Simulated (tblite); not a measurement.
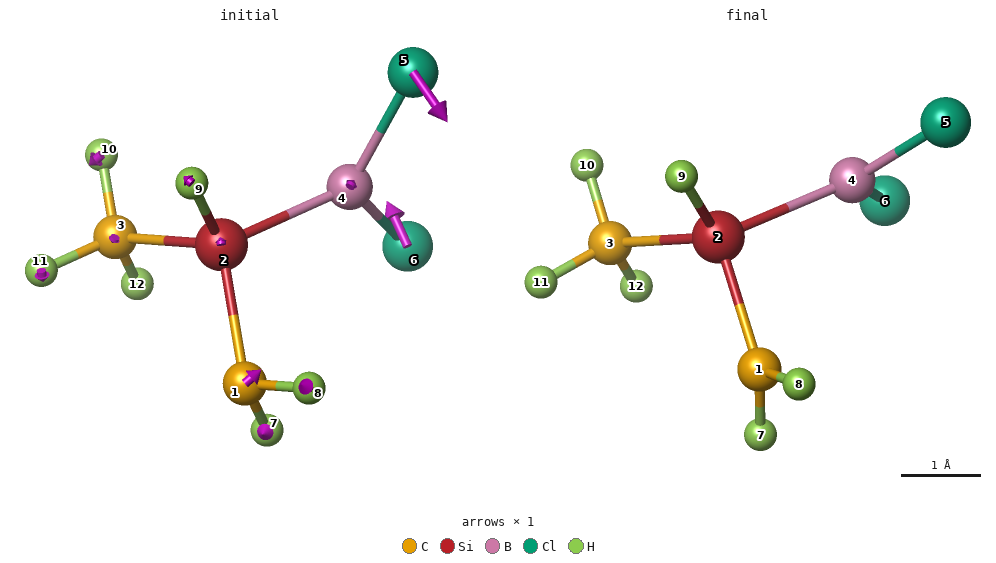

The structure of C2H6BCl2Si (multiplicity 2) before (left) and after (right) a relaxation, at one scale. The purple arrows give the displacements, at their true length.

Style: ball-and-stick. Shown at a tilt.

Theory: GFN2-xTB geometry optimisation, gas phase (tblite). 

### What changed between the two?

Over 93 geometry steps the energy falls by 15.6 kcal/mol. The atom that moves furthest after the best rigid fit is Cl5 (0.79 Å). Largest moves by element: Cl 0.79 Å, C 0.28 Å, H 0.23 Å, B 0.12 Å, Si 0.10 Å. Near-neighbour distances that change, for instance: B4–Cl6 1.849 → 1.719 Å, B4–Cl5 1.837 → 1.719 Å, Si2–B4 1.943 → 2.014 Å, Si2–C3 1.866 → 1.905 Å. Bond angles that change, for instance: Si2–C1–H7 110.2° → 122.3°, C1–Si2–B4 109.0° → 101.3°, H7–C1–H8 109.1° → 114.3°. Among other motions, groups turn about Si2–B4 by about 30°. The run took 1.1 s on 1 thread of Intel(R) Xeon(R) Platinum 8259CL CPU @ 2.50GHz (shared host).
